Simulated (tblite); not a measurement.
# Geometry relaxation of C₄H₁₁NO₂Si (part 1 of 3)

C₄H₁₁NO₂Si, computed with GFN2-xTB geometry optimisation, gas phase (tblite 0.8.0).

It belongs to a series of runs on one base structure; here: H on Si replaced by NMe2.

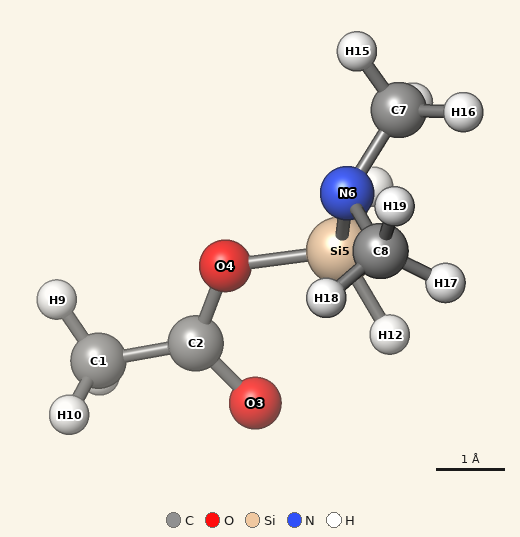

**Figure 1.** The input geometry (ball-and-stick view, seen at a tilt; atoms are numbered from 1 in the order of the input). Bond lengths as drawn: C–C 1.50 Å, C–H 1.09 to 1.12 Å, C–N 1.44 to 1.45 Å, C–O 1.28 to 1.38 Å, H–Si 1.44 to 1.48 Å, N–Si 1.79 Å and O–Si 1.76 Å.

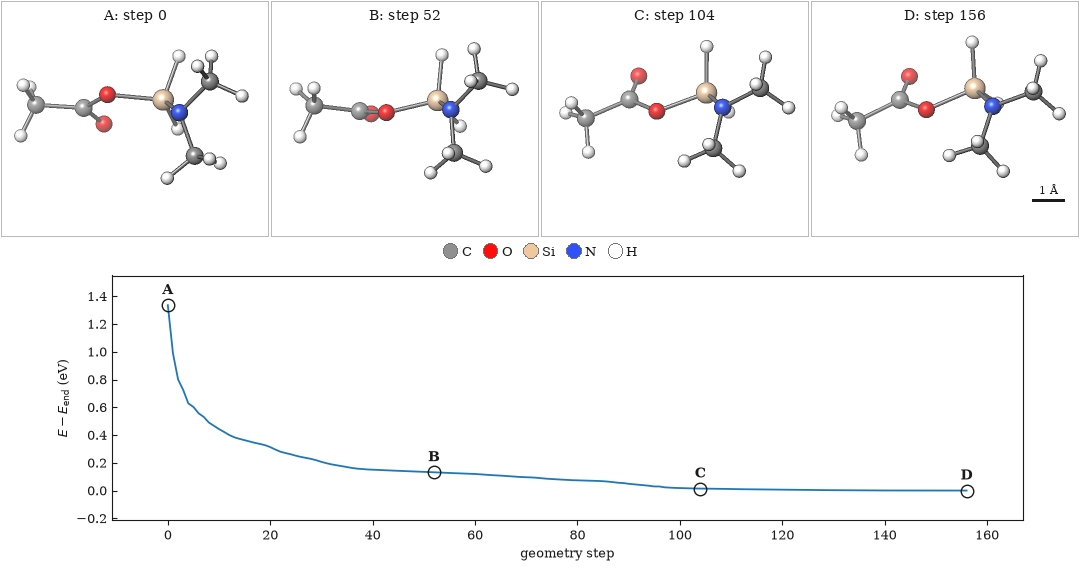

**Figure 2.** Frames of the relaxation (ball-and-stick view, seen at a tilt) above the curves, on which the letters mark them (steps are counted from 0).

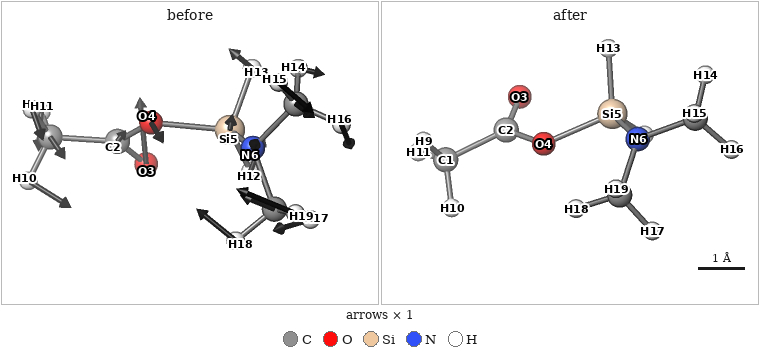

**Figure 3.** Before (left) and after (right) the relaxation, at one scale (ball-and-stick view, seen at a tilt). The black arrows give the displacements, at true length. The largest move after the best rigid fit is that of O3, 1.50 Å. By element the largest moves are O 1.50 Å, H 1.46 Å, C 0.86 Å, Si 0.39 Å, N 0.37 Å. Among the contacts that change: O4–Si5 1.758 → 1.664 Å, C2–O3 1.283 → 1.202 Å, Si5–N6 1.785 → 1.710 Å, C2–O4 1.385 → 1.321 Å. Among the angles that change: Si5–N6–C8 112.1° → 124.6°, C1–C2–O4 123.6° → 112.6°, Si5–N6–C7 110.6° → 118.6°. The energy falls by 1.335 eV in 156 geometry steps. The largest force component goes from 4.6 to 0.008 eV/Å. (Atoms are counted from 1 in the order of the input.)

The input and output of the run follow.

### Input file
```
{"job": {"kind": "relax", "xc": "GFN2-xTB", "basis": "xTB"}, "charge": 0, "multiplicity": 1}
C      3.766600    -0.294900    -0.465700
C      2.466200     0.122900     0.155500
O      2.436000     0.416900     1.404500
O      1.273900     0.202100    -0.544400
Si    -0.216300     0.680600     0.255100
N     -1.558500    -0.256900    -0.457300
C     -2.577500     0.633300    -0.989600
C     -2.089300    -1.231200     0.463600
H      3.695200    -0.334000    -1.566400
H      4.101600    -1.266000    -0.112400
H      4.465100     0.530800    -0.220700
H     -0.103300     0.593700     1.689600
H     -0.411700     2.091500    -0.162000
H     -2.162800     1.662200    -0.893400
H     -2.722000     0.442900    -2.070500
H     -3.550600     0.535400    -0.435700
H     -2.390400    -0.792200     1.424600
H     -1.399600    -2.097700     0.529700
H     -3.032500    -1.630100     0.003200
```

The first line tells a small driver script what to run in tblite; the rest is the geometry in Å.

Launched with:
```bash
OMP_NUM_THREADS=1 python <driver script> task.json out
```

### The program's output
```
step      E/eV     max force
  0    -734.70720    4.966
  1    -735.05391    4.681
  2    -735.24199    0.850
  3    -735.31793    0.882
  4    -735.41470    0.598
  5    -735.44052    0.393
  6    -735.48591    0.391
  7    -735.51179    0.454
  8    -735.55221    0.540
  9    -735.57616    0.427
 10    -735.60012    0.374
 11    -735.62070    0.461
 12    -735.64278    0.400
 13    -735.65926    0.233
 14    -735.67025    0.234
 15    -735.68004    0.254
 16    -735.69020    0.322
 17    -735.69904    0.257
 18    -735.70682    0.259
 19    -735.71593    0.255
 20    -735.72950    0.356
 21    -735.74725    0.422
 22    -735.76289    0.291
 23    -735.77265    0.238
 24    -735.78132    0.227
 25    -735.79155    0.320
 26    -735.80051    0.375
 27    -735.80766    0.260
 28    -735.81465    0.242
 29    -735.82447    0.305
 30    -735.83606    0.309
 31    -735.84579    0.293
 32    -735.85421    0.217
 33    -735.86076    0.218
 34    -735.86681    0.252
 35    -735.87355    0.223
 36    -735.88004    0.228
 37    -735.88488    0.214
 38    -735.88770    0.203
 39    -735.89069    0.124
 40    -735.89248    0.110
 41    -735.89427    0.117
 42    -735.89584    0.089
 43    -735.89745    0.108
 44    -735.89892    0.098
 45    -735.90036    0.076
 46    -735.90151    0.077
 47    -735.90268    0.079
 48    -735.90411    0.104
 49    -735.90583    0.112
 50    -735.90762    0.096
 51    -735.90933    0.109
 52    -735.91105    0.099
 53    -735.91284    0.113
 54    -735.91458    0.107
 55    -735.91612    0.089
 56    -735.91748    0.081
 57    -735.91877    0.080
 58    -735.92005    0.086
 59    -735.92146    0.091
 60    -735.92316    0.127
 61    -735.92547    0.134
 62    -735.92828    0.151
 63    -735.93109    0.122
 64    -735.93294    0.128
 65    -735.93503    0.107
 66    -735.93766    0.159
 67    -735.94100    0.166
 68    -735.94357    0.125
 69    -735.94529    0.112
 70    -735.94661    0.096
 71    -735.94810    0.143
 72    -735.95036    0.161
 73    -735.95362    0.136
 74    -735.95738    0.103
 75    -735.95933    0.102
 76    -735.96174    0.167
 77    -735.96402    0.161
 78    -735.96612    0.114
 79    -735.96790    0.077
 80    -735.96886    0.071
 81    -735.96991    0.077
 82    -735.97110    0.085
 83    -735.97219    0.084
 84    -735.97345    0.080
 85    -735.97535    0.123
 86    -735.97828    0.209
 87    -735.98242    0.216
 88    -735.98654    0.410
 89    -735.98868    0.238
 90    -735.99397    0.259
 91    -735.99742    0.148
 92    -736.00091    0.282
 93    -736.00433    0.135
 94    -736.00808    0.128
 95    -736.01313    0.134
 96    -736.01333    0.545
 97    -736.01942    0.300
 98    -736.02169    0.131
 99    -736.02346    0.082
100    -736.02465    0.107
101    -736.02559    0.088
102    -736.02682    0.074
103    -736.02790    0.058
104    -736.02833    0.050
105    -736.02878    0.043
106    -736.02923    0.053
107    -736.02960    0.062
108    -736.03012    0.056
109    -736.03086    0.053
110    -736.03172    0.057
111    -736.03245    0.045
112    -736.03298    0.042
113    -736.03342    0.037
114    -736.03389    0.042
115    -736.03431    0.039
116    -736.03459    0.030
117    -736.03477    0.033
118    -736.03497    0.035
119    -736.03533    0.048
120    -736.03588    0.047
121    -736.03663    0.054
122    -736.03744    0.053
123    -736.03811    0.059
124    -736.03860    0.090
125    -736.03889    0.051
126    -736.03915    0.068
127    -736.03935    0.058
128    -736.03960    0.035
129    -736.03976    0.044
130    -736.04004    0.048
131    -736.04031    0.052
132    -736.04061    0.046
133    -736.04093    0.044
134    -736.04125    0.038
135    -736.04150    0.041
136    -736.04168    0.038
137    -736.04183    0.031
138    -736.04194    0.023
139    -736.04202    0.014
140    -736.04207    0.012
141    -736.04210    0.011
142    -736.04213    0.012
143    -736.04217    0.014
144    -736.04221    0.017
145    -736.04226    0.020
146    -736.04232    0.020
147    -736.04238    0.016
148    -736.04242    0.012
149    -736.04246    0.015
150    -736.04250    0.017
151    -736.04254    0.016
152    -736.04259    0.017
153    -736.04262    0.014
154    -736.04265    0.011
155    -736.04267    0.011
156    -736.04268    0.009
```

### Trajectory as extended XYZ (Å, eV, eV/Å), 25 of the 157 frames kept, from step=0 to step=156
```
19
Properties=species:S:1:pos:R:3:forces:R:3 step=0 energy=-734.70720
C     3.7666   -0.2949   -0.4657   -0.4810   0.9440  -1.1730
C     2.4662    0.1229    0.1555   -2.3160   1.0860   4.2560
O     2.4360    0.4169    1.4045    0.2460  -1.0460  -4.5920
O     1.2739    0.2021   -0.5444    1.2440  -0.0800   1.4710
Si   -0.2163    0.6806    0.2551    0.9460  -0.4540  -1.2860
N    -1.5585   -0.2569   -0.4573    1.2290   1.1380   0.9350
C    -2.5775    0.6333   -0.9896   -0.1780   0.6290  -0.1620
C    -2.0893   -1.2312    0.4636   -1.0930  -1.1280  -0.8520
H     3.6952   -0.3340   -1.5664   -0.1280  -0.0610   0.4170
H     4.1016   -1.2660   -0.1124   -0.0130   0.2530   0.2580
H     4.4651    0.5308   -0.2207   -0.1260  -0.7730   0.0700
H    -0.1033    0.5937    1.6896   -0.0140  -0.1640   0.1590
H    -0.4117    2.0915   -0.1620    0.3940  -0.3360   0.0990
H    -2.1628    1.6622   -0.8934   -1.1200  -0.5490  -0.2990
H    -2.7220    0.4429   -2.0705   -0.1510  -0.1100   0.5230
H    -3.5506    0.5354   -0.4357    0.8930   0.2200  -0.5610
H    -2.3904   -0.7922    1.4246    0.3380  -0.3550   0.0220
H    -1.3996   -2.0977    0.5297   -0.3020   0.6950   0.3950
H    -3.0325   -1.6301    0.0032    0.6310   0.0920   0.3210
19
Properties=species:S:1:pos:R:3:forces:R:3 step=6 energy=-735.48591
C     3.6895   -0.2522   -0.5056    0.0580  -0.0100   0.0720
C     2.4246    0.1346    0.2263    0.0380  -0.0420  -0.2580
O     2.4556    0.4093    1.3945   -0.0220   0.0560   0.1710
O     1.3025    0.1586   -0.4865   -0.1490  -0.0820   0.2360
Si   -0.1381    0.6648    0.2195    0.1170  -0.0290  -0.1230
N    -1.5230   -0.1704   -0.3742   -0.1640  -0.0130  -0.1390
C    -2.5450    0.6501   -0.9947   -0.2870   0.1400  -0.0370
C    -2.1045   -1.2367    0.4256    0.0250  -0.0460   0.1530
H     3.6316   -0.3295   -1.5863   -0.3130   0.0830   0.0720
H     4.0507   -1.1901   -0.0966   -0.1410  -0.2730   0.0010
H     4.4467    0.4688   -0.2179    0.0860   0.2570  -0.1140
H    -0.0984    0.5639    1.6560    0.1030  -0.1280   0.3550
H    -0.3202    2.0520   -0.1657    0.2850   0.2060  -0.1440
H    -2.2838    1.7019   -0.9429    0.0270   0.0490  -0.1750
H    -2.7278    0.3914   -2.0415    0.1690  -0.1670   0.0350
H    -3.4909    0.5480   -0.4646   -0.0770  -0.0540   0.0860
H    -2.3628   -0.8624    1.4204   -0.1750  -0.0240   0.0850
H    -1.4026   -2.0523    0.5716    0.1710  -0.0270  -0.1490
H    -3.0139   -1.6406   -0.0296    0.2490   0.1050  -0.1270
19
Properties=species:S:1:pos:R:3:forces:R:3 step=13 energy=-735.65926
C     3.6471   -0.2368   -0.4955   -0.0620  -0.0570  -0.1260
C     2.4169    0.1284    0.2812   -0.0300   0.0800   0.1430
O     2.4703    0.4462    1.4385   -0.0070   0.1400   0.1860
O     1.2744    0.0523   -0.3887    0.1080  -0.0980  -0.0510
Si   -0.1162    0.7005    0.2718   -0.0750   0.0940   0.1220
N    -1.5378   -0.0695   -0.3003   -0.0620   0.0160   0.0500
C    -2.5786    0.6558   -0.9930    0.0080   0.0950  -0.0690
C    -2.0653   -1.2115    0.4210   -0.0340  -0.1130  -0.0340
H     3.4331   -0.2860   -1.5528   -0.0110  -0.0480  -0.2100
H     3.9528   -1.2158   -0.1321    0.1890   0.0050  -0.0810
H     4.4393    0.4886   -0.3017   -0.1240  -0.1690   0.0500
H    -0.0502    0.4916    1.7094   -0.0480   0.1310   0.0910
H    -0.0792    2.0711   -0.2291   -0.0490  -0.0100   0.0700
H    -2.3572    1.7146   -1.0669    0.1610   0.0930   0.0620
H    -2.6935    0.2824   -2.0118   -0.1240  -0.1630  -0.0510
H    -3.5260    0.5566   -0.4595   -0.0110   0.0140  -0.0480
H    -2.4206   -0.9360    1.4223    0.0240   0.0010  -0.0510
H    -1.3137   -1.9896    0.5228    0.1450   0.0380   0.0300
H    -2.9052   -1.6335   -0.1279    0.0000  -0.0510  -0.0840
19
Properties=species:S:1:pos:R:3:forces:R:3 step=20 energy=-735.72950
C     3.5994   -0.2712   -0.5145    0.0250   0.0500  -0.0300
C     2.4112    0.1188    0.3291   -0.0810   0.0430   0.1120
O     2.4998    0.5284    1.4567    0.2200  -0.0280  -0.0330
O     1.2393    0.0043   -0.2817    0.1290  -0.2340  -0.2190
Si   -0.1319    0.7219    0.3353   -0.1050   0.2610   0.2180
N    -1.5594   -0.0185   -0.2602    0.1330  -0.0470   0.0570
C    -2.5868    0.6696   -1.0074    0.1430  -0.0660   0.0650
C    -2.0376   -1.2196    0.3936   -0.0100  -0.0270  -0.0450
H     3.3331   -0.2922   -1.5678   -0.0070  -0.0140   0.0490
H     3.9870   -1.2452   -0.2182   -0.1640  -0.0060   0.0340
H     4.3944    0.4515   -0.3322   -0.0530  -0.0060  -0.0600
H    -0.0705    0.5612    1.7914   -0.1100   0.1260  -0.1290
H    -0.0249    2.0809   -0.2029   -0.1230  -0.1000   0.1060
H    -2.3036    1.7141   -1.1227   -0.1230  -0.1190  -0.1410
H    -2.7213    0.1949   -1.9869    0.0470   0.1370  -0.0090
H    -3.5456    0.6078   -0.4849    0.0460   0.1520   0.0760
H    -2.4490   -0.9925    1.3871    0.0110  -0.0800  -0.0920
H    -1.2187   -1.9304    0.5036   -0.0670   0.0190   0.0350
H    -2.8247   -1.6746   -0.2099    0.0890  -0.0610   0.0050
19
Properties=species:S:1:pos:R:3:forces:R:3 step=26 energy=-735.80051
C     3.5289   -0.3051   -0.5485   -0.0460   0.0270  -0.0160
C     2.4093    0.1056    0.3766   -0.0270  -0.0050  -0.1110
O     2.6063    0.6187    1.4457   -0.1190  -0.0410   0.0020
O     1.1941   -0.1014   -0.1223   -0.1620   0.2510   0.2270
Si   -0.1439    0.7613    0.4373    0.0420  -0.0530  -0.0780
N    -1.5483    0.0220   -0.2085    0.0420  -0.0240  -0.1170
C    -2.5602    0.6767   -1.0042    0.0250   0.0350  -0.0160
C    -1.9811   -1.2448    0.3459    0.0490   0.0480  -0.0180
H     3.1892   -0.3090   -1.5802    0.0010  -0.0160   0.0200
H     3.9212   -1.2894   -0.2977   -0.1410   0.0130   0.0690
H     4.3270    0.4173   -0.4035    0.1110  -0.0170  -0.1060
H    -0.1568    0.7317    1.8974    0.0230  -0.0010  -0.0120
H    -0.0249    2.0999   -0.1264    0.0110  -0.0280  -0.0280
H    -2.2688    1.6876   -1.2704    0.1970   0.0280   0.1060
H    -2.7212    0.1311   -1.9410   -0.0550  -0.0840   0.0860
H    -3.5143    0.7440   -0.4698    0.0510  -0.0860   0.0450
H    -2.4948   -1.1107    1.3034   -0.0610   0.0190   0.0050
H    -1.1098   -1.8733    0.5110    0.0020  -0.0790   0.0170
H    -2.6616   -1.7529   -0.3372    0.0550   0.0100  -0.0760
19
Properties=species:S:1:pos:R:3:forces:R:3 step=32 energy=-735.85421
C     3.4664   -0.3030   -0.5765   -0.0560  -0.0370   0.0300
C     2.3890    0.1390    0.3913    0.0810   0.0500   0.0240
O     2.6374    0.6461    1.4526    0.0100   0.0530  -0.0300
O     1.1453   -0.0901   -0.0137    0.1330   0.1190  -0.1230
Si   -0.1689    0.7999    0.4967    0.0340  -0.1170  -0.0690
N    -1.4959    0.0003   -0.2282   -0.0320  -0.0980  -0.0180
C    -2.5129    0.6787   -0.9927   -0.0150  -0.0500   0.0320
C    -1.9371   -1.2705    0.3053    0.0040  -0.0520  -0.0310
H     3.1201   -0.3336   -1.6047   -0.1700   0.0050   0.0520
H     3.7864   -1.3026   -0.2859    0.0190  -0.0100  -0.0150
H     4.3245    0.3655   -0.5017   -0.1190  -0.0620   0.0950
H    -0.2142    0.8473    1.9489    0.0010  -0.0170   0.1340
H    -0.0586    2.1188   -0.0985    0.0520   0.1100  -0.0830
H    -2.1527    1.6595   -1.2973   -0.0680  -0.1030   0.0290
H    -2.7510    0.0897   -1.8869    0.0170   0.0750   0.0390
H    -3.4396    0.7991   -0.4174    0.0730   0.0600   0.0180
H    -2.5385   -1.1534    1.2185    0.0390   0.0180  -0.1220
H    -1.0686   -1.8857    0.5359   -0.0260   0.0380   0.0440
H    -2.5411   -1.7957   -0.4381    0.0240   0.0180  -0.0040
19
Properties=species:S:1:pos:R:3:forces:R:3 step=39 energy=-735.89069
C     3.3874   -0.3304   -0.5872    0.0050   0.0060   0.0670
C     2.3930    0.1761    0.4230   -0.0420   0.0360   0.1110
O     2.6877    0.7208    1.4521    0.0540   0.0470   0.0050
O     1.1384   -0.0432    0.0622    0.0260  -0.0850  -0.0590
Si   -0.1785    0.8326    0.5471   -0.0470   0.0090  -0.0030
N    -1.4500   -0.0128   -0.2333   -0.0150   0.0150   0.0230
C    -2.4806    0.6709   -0.9706    0.0160   0.0260  -0.0120
C    -1.8835   -1.3025    0.2531    0.0090   0.0040  -0.0080
H     2.9381   -0.3428   -1.5755    0.0440  -0.0140   0.0030
H     3.6791   -1.3413   -0.3107    0.0120  -0.0310  -0.0310
H     4.2693    0.3042   -0.5594    0.0120  -0.0420  -0.0520
H    -0.2559    0.9285    2.0063   -0.0050  -0.0370  -0.0720
H    -0.0274    2.1329   -0.0901   -0.0540   0.0690  -0.0090
H    -2.0902    1.6109   -1.3454   -0.0300   0.0500  -0.0060
H    -2.7788    0.0521   -1.8222   -0.0670   0.0360   0.0210
H    -3.3684    0.8797   -0.3611    0.0320  -0.0400   0.0150
H    -2.5798   -1.2114    1.0965    0.0130   0.0000  -0.0250
H    -1.0154   -1.8745    0.5727   -0.0320  -0.0170   0.0130
H    -2.3942   -1.8406   -0.5499    0.0690  -0.0300   0.0190
19
Properties=species:S:1:pos:R:3:forces:R:3 step=46 energy=-735.90151
C     3.3694   -0.3495   -0.5756    0.0250   0.0000  -0.0220
C     2.4014    0.1926    0.4436   -0.0180   0.0240  -0.0140
O     2.7106    0.7716    1.4483    0.0390   0.0130   0.0040
O     1.1434   -0.0296    0.0925    0.0030  -0.0290  -0.0120
Si   -0.1822    0.8488    0.5418   -0.0340   0.0120   0.0390
N    -1.4322   -0.0199   -0.2485    0.0100   0.0100  -0.0140
C    -2.4722    0.6775   -0.9610   -0.0250  -0.0110   0.0110
C    -1.8618   -1.3148    0.2319    0.0280   0.0100  -0.0270
H     2.8938   -0.3543   -1.5510    0.0120  -0.0090  -0.0490
H     3.6451   -1.3702   -0.3210   -0.0030  -0.0100   0.0640
H     4.2658    0.2629   -0.5892    0.0400  -0.0180   0.0260
H    -0.2784    0.9408    1.9996   -0.0030  -0.0110  -0.0440
H    -0.0624    2.1634   -0.0856   -0.0070  -0.0620   0.0160
H    -2.0822    1.6108   -1.3559   -0.0280   0.0000   0.0210
H    -2.8194    0.0629   -1.7950   -0.0180  -0.0130  -0.0130
H    -3.3310    0.9000   -0.3197   -0.0480   0.0150   0.0380
H    -2.5976   -1.2288    1.0417   -0.0030   0.0050  -0.0530
H    -1.0066   -1.8763    0.5991    0.0450   0.0560   0.0270
H    -2.3133   -1.8787   -0.5881   -0.0160   0.0190  -0.0010
19
Properties=species:S:1:pos:R:3:forces:R:3 step=52 energy=-735.91105
C     3.3832   -0.3619   -0.5662    0.0150  -0.0200  -0.0020
C     2.4156    0.2121    0.4390    0.0170  -0.0200  -0.0300
O     2.7308    0.8074    1.4327   -0.0630  -0.0030  -0.0720
O     1.1567   -0.0234    0.0897    0.0240   0.0630   0.0080
Si   -0.1848    0.8427    0.5210    0.0410   0.0340   0.0090
N    -1.4291   -0.0200   -0.2829   -0.0160   0.0030   0.0330
C    -2.4986    0.6812   -0.9457    0.0080   0.0330  -0.0080
C    -1.8449   -1.3121    0.2118   -0.0560   0.0010   0.0040
H     2.9124   -0.3713   -1.5469    0.0870  -0.0270   0.0380
H     3.6324   -1.3830   -0.2819   -0.0460  -0.0020  -0.0020
H     4.3020    0.2191   -0.5782   -0.0440   0.0140   0.0110
H    -0.2871    0.9076    1.9753   -0.0110   0.0180   0.0530
H    -0.0960    2.1644   -0.0914    0.0450  -0.0350   0.0030
H    -2.1252    1.6241   -1.3312   -0.0200   0.0300  -0.0250
H    -2.8671    0.0818   -1.7823   -0.0300  -0.0040   0.0310
H    -3.3361    0.8944   -0.2712   -0.0140  -0.0500   0.0100
H    -2.6092   -1.2185    0.9935    0.0040   0.0100   0.0140
H    -0.9884   -1.8381    0.6267   -0.0210  -0.0100  -0.0610
H    -2.2766   -1.8972   -0.6042    0.0800  -0.0360  -0.0130
```

Cost: the GFN2-xTB geometry optimisation behind this (19 atoms in its input) took 1.9 s of wall time on one thread of Arm Neoverse N1, with a peak memory of 0.18 GiB. The host was shared with other jobs, which can slow a run.
